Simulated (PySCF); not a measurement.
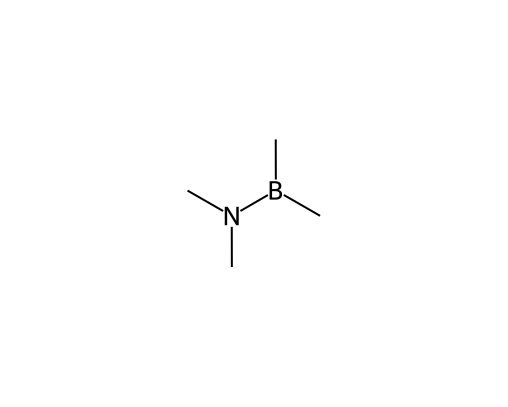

The picture comes from a calculation with PySCF.

2D structure.

Write the SMILES.

CB(C)N(C)C

What is the molecular formula?

C4H12BN.

The PBE0-D3(BJ)/def2-SVP geometry optimisation behind this (18 atoms in its input) took 63 s (wall time) on one thread of Arm Neoverse V1, with a peak memory of 0.56 GiB. The host was shared with other jobs.
